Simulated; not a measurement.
# Ge4H (hydrogen-terminated (111) film, 8 layers): the gap up the ladder of methods

What gap does each level of theory give for Ge4H (hydrogen-terminated (111) film, 8 layers), and in what time?

Program: an electronic-structure code. Level of theory: density functionals, hybrids and G0W0, plane waves, PAW. Results are calculated unless marked as measured.

## Step 1: Set-up

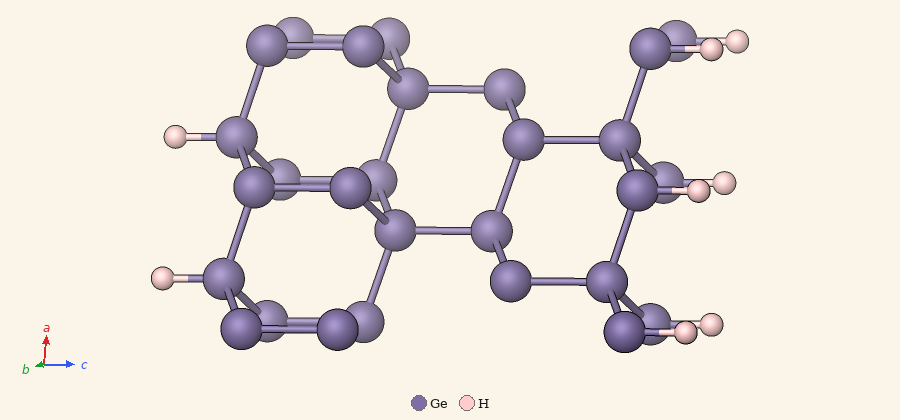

The starting structure, seen from the side, with the c axis across the page (germanium purple, hydrogen pink). 2×1×1 cells are drawn. Some periodic images of atoms are drawn too.

The cell holds 10 atoms: 8 Ge and 2 H. Its edges and angles: a = 4.001 Å, b = 4.001 Å, c = 50.500 Å, α = 90.0°, β = 90.0°, γ = 120.0°. It derives from Ge. Vacuum lies along c.

The structure was relaxed with PBEsol (ions only). The runs that relaxed it are not among those shown. The Coulomb interaction is cut off across the vacuum.

The logs state that the PAW files were generated under PBE.

## Step 2: PBEsol on the 6×6×1 mesh

Levels along a band path and on the mesh show where this functional puts the band edges.

This step: DFT, PBEsol, plane waves, PAW; PAW set soft_1.

input.yaml

```yaml
crystal:
  lattice:
    - [4.000810168, 0.0, 0.0]
    - [-2.000405084, 3.4648032412, 0.0]
    - [0.0, 0.0, 50.5]
  atoms:
    - { symbol: Ge, position: [0.3333333333, 0.6666666667, 0.3956564849] }
    - { symbol: Ge, position: [0.0, 0.0, 0.4111404981] }
    - { symbol: Ge, position: [0.0, 0.0, 0.4595415556] }
    - { symbol: Ge, position: [0.6666666667, 0.3333333333, 0.4757361296] }
    - { symbol: Ge, position: [0.6666666667, 0.3333333333, 0.5242638704] }
    - { symbol: Ge, position: [0.3333333333, 0.6666666667, 0.5404584444] }
    - { symbol: Ge, position: [0.3333333333, 0.6666666667, 0.5888595019] }
    - { symbol: Ge, position: [0.0, 0.0, 0.6043435151] }
    - { symbol: H, position: [0.3333333333, 0.6666666667, 0.36490774] }
    - { symbol: H, position: [0.0, 0.0, 0.63509226] }
  periodic: [true, true, false]
kpoints:
  mp_grid: { grid: [6, 6, 1] }
  band_path:
    path:
      - [0, 0, 0]
      - [0.5, 0, 0]
      - [0.3333333333333, 0.3333333333333, 0]
      - [0, 0, 0]
    npoints: 10
hamiltonian:
  xc: pbesol
  pseudopotentials: { kind: paw, paw: { folder: soft_1 }, xc_functional: pbe }
scf:
  occupations: { method: fermi_dirac, width: 0.02 }
  n_extra_bands: 7
output:
  eigenvalues: true
  forces: true
  stress: true
  write_density: true
  write_potential: true
  elf: true
  volumetric_format: npy
```

Command:

```
$ dft run input.yaml --threads 3 --pin off --max-ram 92160MiB --backend cuda --events-out ev --progress --plain --runs-dir out --devices 1 --max-vram 13GiB
```

Numbers of over 12 decimals in the logs are rounded to 6 here.

Log:

```text
scf.n_extra_bands = 7 over 57 filled bands (N_el = 114.0): the run solves 64 bands
GPUs: using 1 of 1 available (devices: 1).
Engine: dft, x86_64-unknown-linux-gnu
Pseudopotentials: kind: paw
Pseudopotential: Ge, paw, valence charge 14, recommended cutoff 420 eV (normal), soft_1/Ge.paw
Pseudopotential: H, paw, valence charge 1, recommended cutoff 420 eV (normal), soft_1/H.paw
Functional definition: PBEsol
  exchange = pbesol_x
  correlation = pbesol_c
device memory: the entry about to start is reckoned to put 6.6 GiB on a device that reports 48.9 GiB free (of which the cap on the GPU budget leaves the run 13.0 GiB)
GPU FFT provider: cuFFT
GPU libraries: cuBLAS 13.8.2, cuFFT 12.4.0, cuSOLVER 12.3.4
Crystal: 10 atoms, lattice volume = 700.032 Å³
Basis set: ecut = 420 eV, 13837 PW (Γ), exchange–correlation on 54×54×720 points (8 copies of the dense FFT grid, shifted against one another)
Bands: 64, of which v1, the nominal top of the filled ones, is band 57 counted from 1 (56 counted from 0)
Symmetry: 12 space group operations
Space group: P-3m1 (ITA 164), of the structure as read, at distance tolerance 8.9e-5 Å
k-points: 7 of 36
Non-local potential: Ge, projectors of the file, l = 0: 2, l = 1: 2, l = 2: 3, l = 3: 1
Non-local potential: H, projectors of the file, l = 0: 2, l = 1: 1
PAW form: soft (Blöchl's): semilocal exchange-correlation on the pseudo side does not see the compensation charge
PAW frozen core: Ge, regenerated for the run's functional, and the local potential with it (the file was generated under x = pbe(κ = 0.804, μ = 0.219515), c = pbe(β = 0.066725))
PAW one-centre angular grid: Ge, 590 points (default); XC on 64 Gauss nodes
PAW one-centre angular grid: H, 110 points (default); XC on 64 Gauss nodes
Initial density: superposition of atomic densities (neutral atoms: chi_scale 0, normalization atom)
Initial wavefunctions: pseudopotential atomic-orbital guess
GPU buffer pool allocated for 262440 grid points (all kernels)
GPU transforms: local potential and band sums: pruned to the plane-wave sphere, on 27×27×360
Functional: x = pbesol(κ = 0.804, μ = 0.123457), c = pbesol(β = 0.046)
iter 1 solved again at ethr=2.72e-3 eV; its pass at ethr=3.10e-3 eV (dr2=3.10e0 eV) is discarded
SCF iter   1: F=—  HF=-34059.384902 eV  |F-HF|=—  |Δ(HF+E_count)|=         —  Δρ=2.30e-2  dr2=3.08e0  ethr=2.72e-3  ⟨swp⟩=1.0  Hψ=2591  notcnv=0
preconditioner: auto → Resta (q_TF=auto, 2.016 Å⁻¹)  ε∞=1.5  [insulator: Δε(μ)=0.456 eV  Ē_g=21.272 eV  σ=0.020 eV  W_gap=1.00  n_scr=122 (ndim 8)  ℏωp=15.0 eV  f_vac=0.695  D(μ)=0.00/eV (n_scr^D=0)  ε∞_Penn≈1.5  vacuum switching on, ρ_ref=3.3e-2 e/Å³]
SCF iter   2: F=—  HF=-34058.792779 eV  |F-HF|=—  |Δ(HF+E_count)|=   5.92e-1  Δρ=1.08e-2  dr2=6.70e-1  ethr=2.70e-3  ⟨swp⟩=3.0  Hψ=604  notcnv=0
SCF iter   3: F=—  HF=-34058.735589 eV  |F-HF|=—  |Δ(HF+E_count)|=   5.72e-2  Δρ=2.67e-3  dr2=6.15e-1  ethr=5.87e-4  ⟨swp⟩=4.0  Hψ=835  notcnv=0  defer=9
SCF iter   4: F=—  HF=-34058.657812 eV  |F-HF|=—  |Δ(HF+E_count)|=   7.78e-2  Δρ=1.16e-3  dr2=1.72e-2  ethr=5.40e-4  ⟨swp⟩=4.0  Hψ=639  notcnv=0  defer=10
SCF iter   5: F=—  HF=-34058.656143 eV  |F-HF|=—  |Δ(HF+E_count)|=   1.67e-3  Δρ=4.86e-4  dr2=1.33e-3  ethr=1.51e-5  ⟨swp⟩=3.7  Hψ=724  notcnv=0  defer=10
SCF iter   6: F=—  HF=-34058.656328 eV  |F-HF|=—  |Δ(HF+E_count)|=   1.85e-4  Δρ=1.71e-4  dr2=1.41e-4  ethr=1.17e-6  ⟨swp⟩=3.1  Hψ=762  notcnv=0  defer=10
SCF iter   7: F=—  HF=-34058.656314 eV  |F-HF|=—  |Δ(HF+E_count)|=   1.44e-5  Δρ=3.27e-5  dr2=4.99e-6  ethr=1.24e-7  ⟨swp⟩=3.0  Hψ=812  notcnv=0  defer=10
SCF iter   8: F=—  HF=-34058.656528 eV  |F-HF|=—  |Δ(HF+E_count)|=   2.14e-4  Δρ=1.02e-5  dr2=6.38e-7  ethr=4.38e-9  ⟨swp⟩=3.4  Hψ=935  notcnv=0  defer=10
SCF iter   9: F=-34058.656528 eV  HF=-34058.656528 eV  |F-HF|=3.46e-8  |Δ(HF+E_count)|=   5.83e-7  Δρ=2.68e-6  dr2=5.36e-8  ethr=8.77e-11  ⟨swp⟩=22.9  Hψ=5012  notcnv=0
SCF 1 converged in 9 iterations: F = -34058.656528 eV  dr2 = 5.36e-8
[...]
device memory: the entry about to start is reckoned to put 4.8 GiB on a device that reports 44.3 GiB free (of which the cap on the GPU budget leaves the run 13.0 GiB)
NSCF: frozen V_eff on 31 k-points
WARN: The output density's exchange-correlation potential varies sharply where the density is thin. Do not read a vacuum level from v_tot or v_xc, or from such a field of the output density. On a cell that repeats whose density bears no net charge and no dipole along the vacuum's axis use v_es (v_loc + v_h of the components); under efield.dipole_correction with no amplitude use v_es + v_field, which holds any externa [...]
SCF converged after 9 iterations
Free energy (F): -34058.656528 eV
Harris-Foulkes:  -34058.656528 eV  (|F-HF|=3.46e-8)
Internal energy: -34058.656525 eV  (E = F + TS)
E sigma→0 (E₀):  -34058.656527 eV
Entropy (-TS):   -0.000003 eV (-0.000 meV/atom)
Fermi energy:    -4.133208 eV
--- Per-component energies (eV) ---
  E_band       = -2639.891848
  E_kinetic    = 768.657826
  E_local      = -721259.918461  (includes V_loc(G=0)·N_el)
  E_nonlocal   = 1759.768697
  E_hartree    = 359487.897234
  E_xc         = -584.711024
  E_vxc        = -542.140667  (∫ρ·V_xc dr)
  E_paw        = -15784.274253  (= ΣΔE_a)
  E_vpaw       = -2341.990283  (= ΣTr[D̂ρ^β])
  E_aug_tail   = -0.001641  (compensation charges beyond the density's cutoff)
  E_ewald      = 341546.581594
  E_core_change = 7.343502  (= ΣΔE_core)
  E_smearing   = -0.000003  (= −TS)
  E_closure    = -0.000000  (closes the sum)
  Σ components = -34058.656528   (vs F -34058.656528, Δ=0.00e0)
--- Forces (eV/Å), atoms counted from 1 ---
  atom   1  Ge     0.00000000    -0.00000000     0.00217886
  atom   2  Ge    -0.00000000     0.00000000     0.00480415
  atom   3  Ge    -0.00000000    -0.00000000    -0.00327993
  atom   4  Ge     0.00000000     0.00000000     0.00394549
  atom   5  Ge    -0.00000000    -0.00000000    -0.00394549
  atom   6  Ge    -0.00000000     0.00000000     0.00327993
  atom   7  Ge     0.00000000    -0.00000000    -0.00480415
  atom   8  Ge     0.00000000     0.00000000    -0.00217886
  atom   9  H      0.00000000     0.00000000    -0.00407572
  atom  10  H      0.00000000     0.00000000     0.00407572
  max |Σ_I F_I| component: 1.82e-17 eV/Å
--- 2D stress c σ (N/m, compression-positive) ---
        0.563178       0.000000       0.000000
       -0.000000       0.563178       0.000000
        0.000000       0.000000       0.000000
  P = ½ c Tr σ = 0.5632 N/m
--- Band table (eV; the first three rows and the last of 7) ---
  k-point 0: bands = [... 53 lower, -4.7500, -4.7500, -4.3240, -4.3240, -3.9562, -3.7535, -3.5703, -3.3854, ... 3 higher]
  k-point 1: bands = [... 53 lower, -5.7343, -5.2995, -5.2406, -4.7715, -2.7428, -2.5301, -2.4929, -2.3326, ... 3 higher]
  k-point 2: bands = [... 53 lower, -6.4839, -5.9637, -5.8941, -5.4733, -3.3176, -3.1820, -2.9072, -2.5514, ... 3 higher]
  k-point 6: bands = [... 53 lower, -7.7970, -6.7485, -6.7485, -6.7265, -2.2631, -2.1441, -2.1441, -0.7322, ... 3 higher]
  ° read free of the cell's end (the report's vacuum.weakly_bound_levels)
```

Wall time 10 s (1 × NVIDIA H100 80GB HBM3 (shared by 6 runs) with 3 threads of AMD EPYC 7R13 (Zen 3), shared host); peak memory 1.2 GiB.

The column dr2 measures how far the density is from self-consistency, as an energy; F and HF (Harris–Foulkes) agree once it is small.

This step gave:

| Item | Value |
| --- | --- |
| filled bands | 57 |
| gap | 0.3678 eV |
| valence top at | Γ |
| conduction bottom at | Γ |
| least direct gap | 0.3678 eV |
| cell height | 50.5 Å |
| thickness between outer atoms | 13.64 Å |
| ionisation potential (top face) | 4.324 eV |
| electron affinity (top face) | 3.956 eV |

Over mesh and path the gap is 0.368 eV, direct, at k = Γ. The program's warnings for this run: xc potential rough in thin density.

## Step 3: PBEsol+SOC on the 6×6×1 mesh

This run has two-component orbitals with spin-orbit coupling.

This step: DFT, PBEsol with spin-orbit coupling, plane waves, PAW; PAW set soft_1.

input.yaml, as its differences from that of step 2:

```diff
@@ -20,14 +20,13 @@
   band_path:
-    path:
-      - [0, 0, 0]
-      - [0.5, 0, 0]
-      - [0.3333333333333, 0.3333333333333, 0]
-      - [0, 0, 0]
-    npoints: 10
+    path: [[0.0, 0.0, 0.0], [0.5, 0.0, 0.0], [0.3333333333, 0.3333333333, 0.0]]
+    npoints: 1
 hamiltonian:
   xc: pbesol
-  pseudopotentials: { kind: paw, paw: { folder: soft_1 }, xc_functional: pbe }
+  pseudopotentials: { kind: paw_fr, paw: { folder: soft_1 }, xc_functional: pbe }
 scf:
   occupations: { method: fermi_dirac, width: 0.02 }
-  n_extra_bands: 7
+  n_extra_bands: 14
+magnetization:
+  noncollinear: true
+  spin_orbit: true
 output:
```

Log:

```text
[...]
GPUs: using 1 of 1 available (devices: 1).
[...]
non-collinear run that drives no moment, with spin-orbit: no starting moment large enough to seed its density (crystal.atoms[].spin), no starting occupations that ask for one, no magnetisation constraint and no magnetic field, so the semilocal B_xc is pinned to zero
[...]
GPU FFT provider: cuFFT
GPU libraries: cuBLAS 13.8.2, cuFFT 12.4.0, cuSOLVER 12.3.4
Crystal: 10 atoms, lattice volume = 700.032 Å³
Basis set: ecut = 420 eV, 13837 PW (Γ), exchange–correlation on 54×54×720 points (8 copies of the dense FFT grid, shifted against one another)
Bands: 128, of which v1, the nominal top of the filled ones, is band 114 counted from 1 (113 counted from 0)
Symmetry: 12 space group operations + 12 with time reversal
[...]
k-points: 7 of 36
[...]
atom   8  Ge     0.00000000     0.00000000    -0.00188564
  atom   9  H     -0.00000000     0.00000000    -0.00230888
  atom  10  H      0.00000000    -0.00000000     0.00230888
  max |Σ_I F_I| component: 6.94e-18 eV/Å
--- 2D stress c σ (N/m, compression-positive) ---
        0.538919       0.000000       0.000000
        0.000000       0.538919       0.000000
        0.000000       0.000000       0.000000
  P = ½ c Tr σ = 0.5389 N/m
--- Band table (eV; the first three rows and the last of 7) ---
  k-point 0: bands = [... 110 lower, -4.4114, -4.4114, -4.2260, -4.2260, -3.9544, -3.9544, -3.7517, -3.7517, ... 10 higher]
  k-point 1: bands = [... 110 lower, -5.2264, -5.2264, -4.7635, -4.7635, -2.7431, -2.7431, -2.5296, -2.5296, ... 10 higher]
  k-point 2: bands = [... 110 lower, -5.8945, -5.8945, -5.4613, -5.4613, -3.3160, -3.3160, -3.1806, -3.1806, ... 10 higher]
  k-point 6: bands = [... 110 lower, -6.7460, -6.7460, -6.7261, -6.7261, -2.2626, -2.2626, -2.1470, -2.1470, ... 10 higher]
  ° read free of the cell's end (the report's vacuum.weakly_bound_levels)
[key lines of the parts left out:]
SCF converged after 10 iterations
Magnetization: |M| = 0.0000 μB,  M = (+0.0000, +0.0000, +0.0000) μB
Free energy (F): -34059.409661 eV
Fermi energy:    -4.090210 eV
```

Wall time 14 s (1 × NVIDIA H100 80GB HBM3 (shared by 6 runs) with 3 threads); peak memory 1.7 GiB.

This step gave:

| Quantity | Value |
| --- | --- |
| gap | 0.2716 eV |
| valence top at | Γ |
| conduction bottom at | Γ |
| least direct gap | 0.2716 eV |
| cell height | 50.5 Å |
| thickness between outer atoms | 13.64 Å |
| ionisation potential (top face) | 4.226 eV |
| electron affinity (top face) | 3.954 eV |

Over mesh and listed points the gap is 0.272 eV, direct, at k = Γ. PBEsol+SOC against PBEsol: 0.272 − 0.368 = −0.096 eV, with the same mesh, set of files (read in its fully relativistic form for the spin-orbit run) and cutoff, and both edges at the same k points. The spin-orbit run sees mesh and listed points alone, so its gap is an upper bound: the coupling can move an edge off these points, and the change over the zone, its sign included where it is small, is not known. The program's warnings for this run: xc potential rough in thin density.

## Step 4: HSE06 on the 6×6×1 mesh

HSE06 mixes in a quarter of exact exchange at short range.

This step: DFT, HSE06, plane waves, PAW; PAW set soft_1.

input.yaml, as its differences from that of step 3:

```diff
@@ -23,14 +23,9 @@
 hamiltonian:
-  xc: pbesol
-  pseudopotentials: { kind: paw_fr, paw: { folder: soft_1 }, xc_functional: pbe }
+  xc: hse06
+  pseudopotentials: { kind: paw, paw: { folder: soft_1 } }
 scf:
-  occupations: { method: fermi_dirac, width: 0.02 }
-  n_extra_bands: 14
-magnetization:
-  noncollinear: true
-  spin_orbit: true
+  occupations: { method: fixed }
+  n_extra_bands: 7
 output:
   eigenvalues: true
-  forces: true
-  stress: true
   write_density: true
```

Log:

```text
[...]
GPUs: using 1 of 1 available (devices: 1).
[...]
davidson cushion auto → on  (no smearing: the cushion is to keep the highest requested band from converging to the state above it; pin scf.eigensolver.cushion to override)
[...]
GPU FFT provider: cuFFT
GPU libraries: cuBLAS 13.8.2, cuFFT 12.4.0, cuSOLVER 12.3.4
Crystal: 10 atoms, lattice volume = 700.032 Å³
Basis set: ecut = 420 eV, 13837 PW (Γ)
[...]
k-point 0: bands = [... 53 lower, -5.1293, -5.1293, -4.6749, -4.6749, -3.6033, -3.3674, -3.1012, -2.9932, ... 3 higher]
  k-point 1: bands = [... 53 lower, -6.1949, -5.7233, -5.6553, -5.1513, -2.3285, -2.1920, -2.1695, -1.9352, ... 3 higher]
  k-point 2: bands = [... 53 lower, -7.0182, -6.4470, -6.3594, -5.9160, -3.0351, -2.8262, -2.6078, -2.1938, ... 3 higher]
  k-point 6: bands = [... 53 lower, -8.5434, -7.2971, -7.2971, -7.2669, -1.9004, -1.7812, -1.7812, -0.2704, ... 3 higher]
  the weakly bound empty levels are not read free of the cell's end (exact_exchange)
[key lines of the parts left out:]
Free energy (F): -34398.238563 eV
Fermi energy:    -4.674902 eV
```

It took 56 s on 1 × NVIDIA H100 80GB HBM3 (shared by 6 runs) with 3 threads; peak memory 2.2 GiB.

This step gave:

```yaml
gap: 1.072 eV
valence_top_at: Γ
conduction_bottom_at: Γ
least_direct_gap: 1.072 eV
ionisation_potential_top_face: 4.675 eV
electron_affinity_top_face: 3.603 eV
exact_exchange_fraction: 0.25
```

Over mesh and listed points the gap is 1.072 eV, direct, at k = Γ. HSE06 against PBEsol: 1.072 − 0.368 = +0.704 eV, with the same mesh, files and cutoff, and both edges at the same k points. The program's warnings for this run: xc potential rough in thin density.

## Step 5: G0W0@PBEsol, 6×6×1 mesh, 1032 empty bands, screening to 75 eV, PAW set soft_1 files

G0W0 replaces the xc potential by a self-energy built once from the orbitals of the start. Levels are corrected in the window of bands that the input names, at points of the mesh.

This step: G0W0 on PBEsol, plane waves, PAW; PAW set soft_1.

input.yaml, as its differences from that of step 4:

```diff
@@ -19,16 +19,13 @@
   mp_grid: { grid: [6, 6, 1] }
-  band_path:
-    path: [[0.0, 0.0, 0.0], [0.5, 0.0, 0.0], [0.3333333333, 0.3333333333, 0.0]]
-    npoints: 1
 hamiltonian:
-  xc: hse06
-  pseudopotentials: { kind: paw, paw: { folder: soft_1 } }
+  xc: pbesol
+  pseudopotentials: { kind: paw, paw: { folder: soft_1 }, xc_functional: pbe }
 scf:
   occupations: { method: fixed }
-  n_extra_bands: 7
-output:
-  eigenvalues: true
-  write_density: true
-  write_potential: true
-  elf: true
-  volumetric_format: npy
+  convergence: { dr2_threshold: 1.0e-10 }
+gw:
+  n_empty_bands: 1032
+  ecut_chi: 75.0
+  qp_bands: [v3, c3]
+  qp_kpoints: band_edges
+  screening: { model: contour_deformation }
```

Log:

```text
GPUs: using 1 of 1 available (devices: 1).
[...]
GPU FFT provider: cuFFT
GPU libraries: cuBLAS 13.8.2, cuFFT 12.4.0, cuSOLVER 12.3.4
Crystal: 10 atoms, lattice volume = 700.032 Å³
Basis set: ecut = 420 eV, 13837 PW (Γ)
Bands: 69, of which v1, the nominal top of the filled ones, is band 57 counted from 1 (56 counted from 0)
Symmetry: 12 space group operations
[...]
k-points: 7 of 36
[...]
1    57     -4.7714   -15.1687     0.8559   -14.0716  0.7163    -5.0176    -5.0126  root
[...]
6    57     -6.7263   -14.7164     1.6164   -12.7945  0.6981    -7.0409    -7.0318  root
     6    58     -2.2630    -7.6252    -3.8530   -11.7028  0.7229    -2.0340    -2.0385  root
     6    59     -2.1439    -7.5809    -3.8630   -11.6733  0.7213    -1.9098    -1.9146  root
     6    60     -2.1439    -7.5809    -3.8630   -11.6733  0.7213    -1.9098    -1.9146  root
[key lines of the parts left out:]
SCF converged after 12 iterations
Free energy (F): -34058.656561 eV
Fermi energy:    -4.323907 eV
```

Wall time 87 s (1 × NVIDIA H100 80GB HBM3 (shared by 6 runs) with 3 threads); peak memory 4.6 GiB.

This step gave:

* bands summed: 1089
* plane waves in the screening matrix: 1013
* G0W0 gap over the corrected points: 0.9692 eV
* k of the valence top: 0, 0, 0
* k of the conduction bottom: 0, 0, 0
* starting gap on the mesh: 0.3678 eV
* Z at the valence top: 0.7192
* Z at the conduction bottom: 0.7240
* least direct G0W0 gap over the corrected points: 0.9692 eV

Over 5 of 7 irreducible mesh points the G0W0 gap is 0.969 eV, direct, at k = Γ. The PBEsol gap of this run on the mesh is 0.368 eV. The two states that bound the G0W0 gap lie that far apart at the start, so the correction of the gap is 0.969 − 0.368 = +0.601 eV. The program marks 1 of the 30 corrected levels as in doubt (Σc rises), among them the conduction bottom.

(Part 1 of 2 ends here.)

[Paths, hosts, dates, memory and timing lines, banners, echoed tables and standing remarks are left out of the program output.]

[Logs are printed without paths, hosts, clocks, repeated set-up lines and the standing remarks that a program may print on its own settings, such as how far it seeks lower states.]

[Runs of the session that timed out or met a known fault of the program may be left out.]

[Cells called generated may have been cut or substituted from an entry of the Crystallography Open Database or the Materials Project.]

[Hosts, paths, dates, database ids (printed as entryN), source tags and the programs' standing remarks are cut or masked in the printed files.]
